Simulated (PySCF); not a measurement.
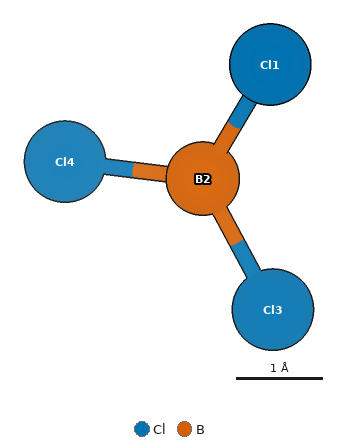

**Figure 1.** The structure (ball-and-stick view, seen at a tilt; atoms are numbered from 1 in the order of the input). Bond lengths as drawn: B–Cl 1.75 Å.

**Run report: BCl₃, frequency calculation**

- system: BCl₃, SMILES ClB(Cl)Cl
- method: B3LYP/cc-pVTZ displacements along normal modes, gas phase (PySCF 2.14.0)

The input sets isotopic masses.

The input:
```
{"job": {"xc": "B3LYP", "basis": "cc-pVTZ", "grid": 2, "temperatures": [500, 700], "j": false, "conv": 1e-11, "kind": "vib", "mass_numbers": [35, 11, 35, 35]}, "charge": 0, "multiplicity": 1}
Cl    -0.861450    -1.510878    -0.018372
B      0.010286     0.004774    -0.022870
Cl    -0.866429     1.517420    -0.002470
Cl     1.758529     0.007776    -0.047704
```

The first line tells a small driver script what to run in PySCF; the rest is the geometry in Å.

Launch command:
```bash
OMP_NUM_THREADS=1 python <driver script> task.json out
```

What the program printed:
```
mode    cm-1    km/mol   phi_rrr   E(+)/cm-1  E(-)/cm-1
  1    253.27     0.64      -1.1      45.56      45.64
  2    253.34     0.64     -11.2      45.21      46.02
  3    452.47     5.35       0.4      81.54      81.50
  4    467.14     0.00      60.5      86.29      81.93
  5    935.81   352.20     -26.0     167.78     169.65
  6    936.21   352.16    -191.7     161.87     175.65
```

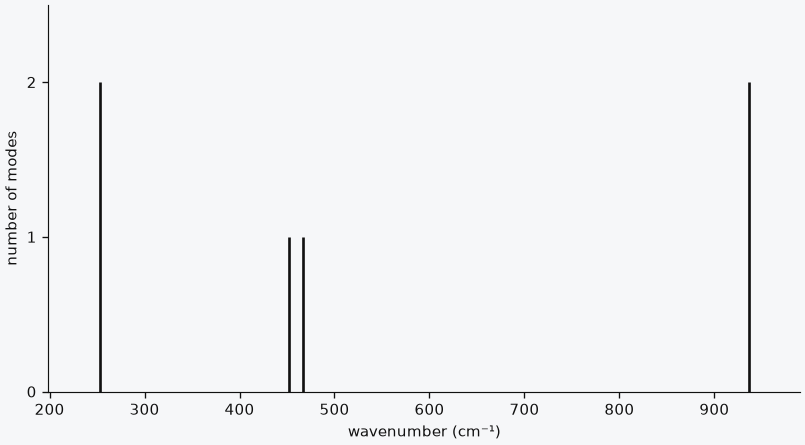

**Figure 2.** Harmonic vibrational wavenumbers from the force constants; neighbouring modes closer than 3 cm⁻¹ are counted in one stick. 6 modes from 253 to 936 cm⁻¹, none imaginary.

Summary:

```tsv
quantity	value
outcome	converged
wavenumbers, lowest and highest	253 and 936 cm⁻¹
hardware	1 CPU thread, shared host
wall time	2.5 min
peak memory	0.52 GiB
```

Hardware: one thread of Intel Xeon Platinum 8259CL. The machine was shared with other jobs.
